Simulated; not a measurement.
## Electronic structure of CH₁₂AlNSi₃ in real space

The calculation's input:

```
crystal:
  periodic: [false, false, false]
  atoms:
    - { symbol: Si, position_ang: [1.4139, -2.4253, 0.0472] }
    - { symbol: "N", position_ang: [2.0448, -1.0092, -0.8864] }
    - { symbol: Al, position_ang: [0.5466, -0.0925, -1.7117] }
    - { symbol: C, position_ang: [-0.41794, -1.06284, -3.14037] }
    - { symbol: Si, position_ang: [0.75506, -1.41313, -4.55702] }
    - { symbol: Si, position_ang: [1.50413, 0.43754, -5.5459] }
    - { symbol: H, position_ang: [0.6593, -3.2752, -0.8675] }
    - { symbol: H, position_ang: [2.4983, -3.1119, 0.664] }
    - { symbol: H, position_ang: [0.4656, -1.8627, 1.1248] }
    - { symbol: H, position_ang: [2.4626, -0.3498, -0.1608] }
    - { symbol: H, position_ang: [0.21672, 1.37601, -1.30141] }
    - { symbol: H, position_ang: [-0.87757, -1.96291, -2.80977] }
    - { symbol: H, position_ang: [-1.25207, -0.29839, -3.59965] }
    - { symbol: H, position_ang: [1.89111, -2.19258, -4.07583] }
    - { symbol: H, position_ang: [0.06836, -2.21843, -5.57782] }
    - { symbol: H, position_ang: [2.4394, 0.06334, -6.6409] }
    - { symbol: H, position_ang: [2.1882, 1.24662, -4.54146] }
    - { symbol: H, position_ang: [0.37599, 1.19053, -6.11697] }
basis:
  gaussian: { orbitals: "6-31G*" }
hamiltonian:
  xc: pbe
  dispersion: d4
relax:
  f_tol: 0.015
  max_steps: 40
output:
  orbitals: {}
```

Launched as:

```sh
dft run input.yaml --threads 2 --pin off --max-ram 3072MiB --backend cpu --events-out ev --progress --plain --runs-dir out
```

The fields are those of the relaxed geometry.

Level of theory: RKS PBE-D4/6-31G*.

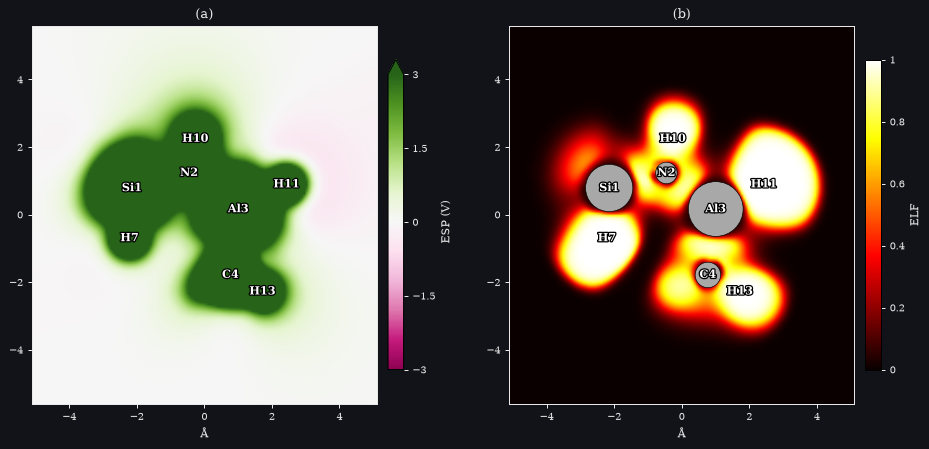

Figure 1. (a) molecular electrostatic potential; (b) ELF on the plane of atoms Al3, N2 and H10. Grey discs cover the atomic cores in the ELF map.

**What do the fields say about this system?**

- The plane passes through Si, N, Al, C and H nuclei.
- Si–N (1.75 Å): the ELF peaks at about 0.95 between the atoms, as expected for a polar covalent bond.
- Al–N (1.81 Å): the ELF peaks at about 0.90 in the valence shell of N, 0.7 Å from its nucleus, and is about 0.60 at the midpoint.
- C–Al (1.97 Å): the ELF peaks at about 0.95 between the atoms: a shared but strongly polarised pair.
- N–H (1.02 Å): the ELF climbs to about 1 towards the hydrogen, as it does in any bond to H (a covalent bond by its length).
- C–H (1.11 Å): the ELF climbs to about 1 towards the hydrogen; a covalent bond by its length.
- In this plane, outside the dense part of the molecule, the potential is most negative (−0.4 V) near H11.

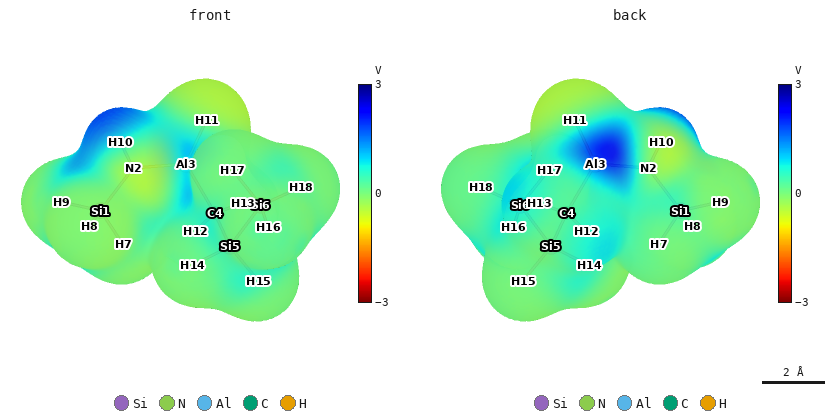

Figure 2. The molecular electrostatic potential painted on the density surface at 0.002 e/bohr³, seen from the front and from behind; the colour scale runs from red (negative) to blue (positive).

**Which sites attract a positive test charge, and which a negative one?**

A positive charge is drawn to the negative regions and a negative charge to the positive ones. The most negative region (about −0.4 V) lies over N2 and H11, the most positive (about +1.9 V) over Al3.

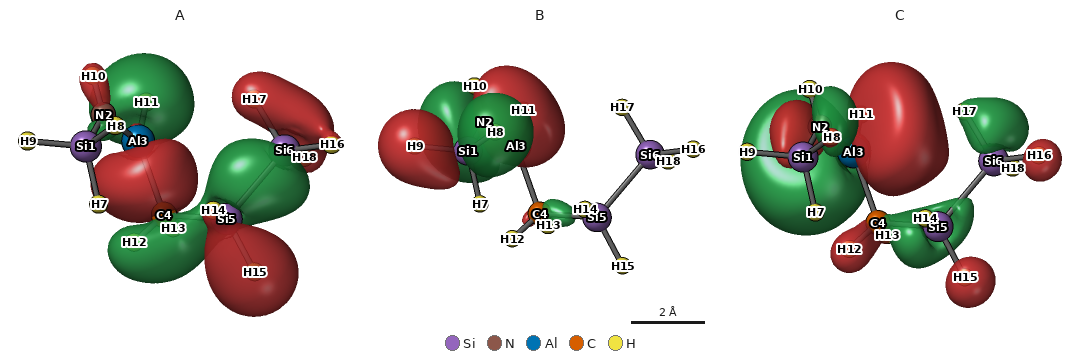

Figure 3. Three frontier orbitals at ±0.06 Å⁻³ᐟ² (green and red are the two phases), in no order.

**Order the three orbitals by energy and name them.**

A is the HOMO−1 (−6.61 eV). By Hirshfeld shares it lies mainly on C4 (about 25 %), Al3 (about 15 %), Si5 (about 15 %), H11 (about 15 %), Si6 (about 10 %) and H15 (about 10 %). B is the HOMO (−6.11 eV). By Hirshfeld shares it lies mainly on N2 (about 55 %), Si1 (about 10 %), Al3 (about 10 %) and H8 (about 5 %). C is the LUMO (−1.28 eV). It lies mainly on Al3 (about 60 %) and N2 (about 10 %).

**What is the HOMO–LUMO gap?**

4.83 eV between the orbital energies.

The PBE-D4/6-31G* relaxation behind this (18 atoms in its input) took 1.8 min (wall time) on 2 threads of Intel Xeon Platinum 8488C (Sapphire Rapids), with a peak memory of 0.23 GiB. The host was shared, and the program was a development build.
